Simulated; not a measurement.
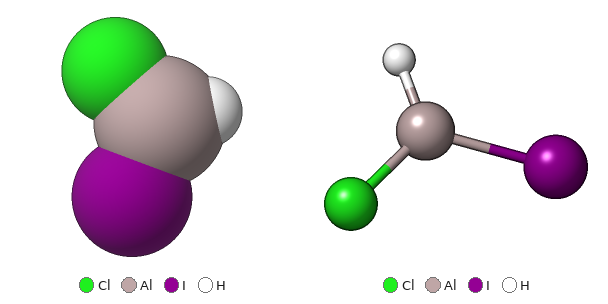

Figure made from data computed with an electronic-structure code.

Both panels show the same species.

Geometry: atoms displaced at random (about 0.04 Å) from a stationary point of PBE0-D4.

**Which formula does it have?**

AlClHI, 4 atoms: 1 aluminium, 1 chlorine, 1 hydrogen and 1 iodine.

**Count the bonded pairs by element.**

1 Al–Cl, 1 Al–I, 1 Al–H.

**What is its SMILES?**

[Cl][AlH][I]

Cost: the PBE-D4/def2-TZVPP run behind this (4 atoms in its input) needed 3.2 s (wall time) on 2 threads (processor not recorded). The program was a development build.
